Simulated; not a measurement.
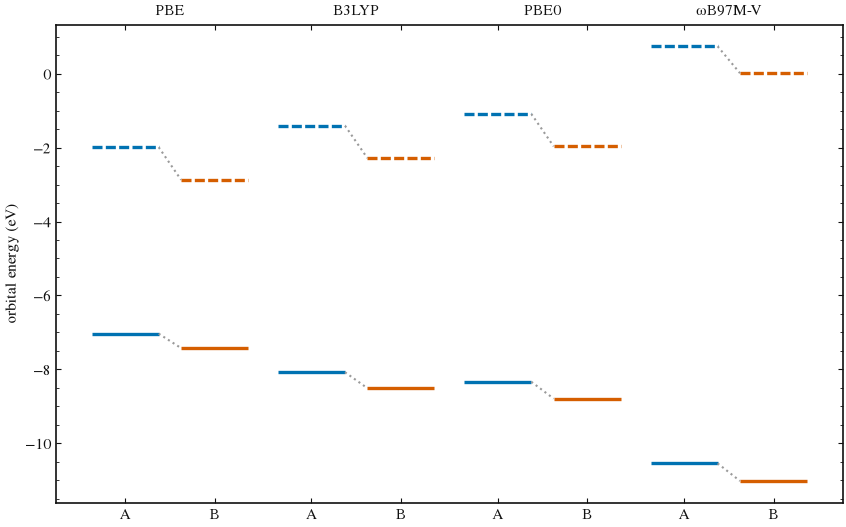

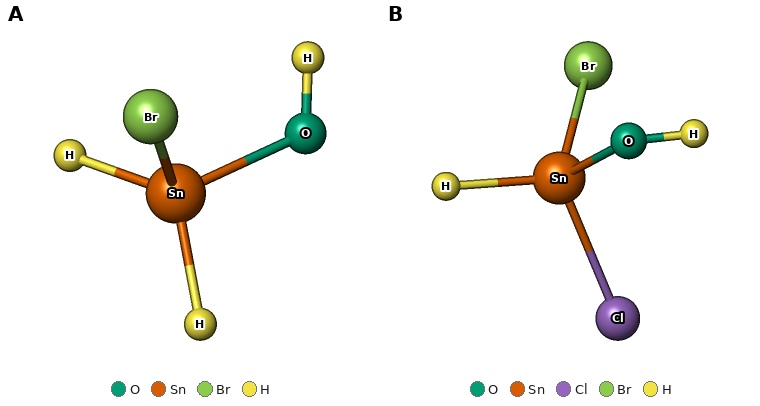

One change: A, SnH₃OBr (SMILES [OH][SnH2][Br]), becomes B, SnH₂OBrCl (SMILES [OH][Sn@H]([Cl])[Br]). H on Sn is replaced by Cl. HOMO (solid) and LUMO (dashed) computed in def2-TZVPP at PBE0-D4/def2-TZVP geometries, both minima by their frequencies, gas phase. Empty levels above zero depend strongly on the basis.

Question: What does the change do to HOMO and LUMO?

Answer: PBE: the HOMO falls by 0.39 eV, the LUMO falls by 0.88 eV, and the separation goes from 5.05 to 4.55 eV. B3LYP: the HOMO falls by 0.43 eV, the LUMO falls by 0.88 eV, and the separation goes from 6.67 to 6.23 eV. PBE0: the HOMO falls by 0.46 eV, the LUMO falls by 0.88 eV, and the separation goes from 7.25 to 6.83 eV. ωB97M-V: the HOMO falls by 0.48 eV, the LUMO falls by 0.73 eV, and the separation goes from 11.29 to 11.03 eV.

Question: Do the functionals agree on the effect?

Answer: They agree on the direction for both levels; the HOMO shift lies between −0.48 and −0.39 eV and the LUMO shift between −0.88 and −0.73 eV, while the separations themselves differ by up to 6.5 eV between functionals.

Caveats: core potentials past krypton; spin-orbit coupling is left out, and with Sn it can shift these values.
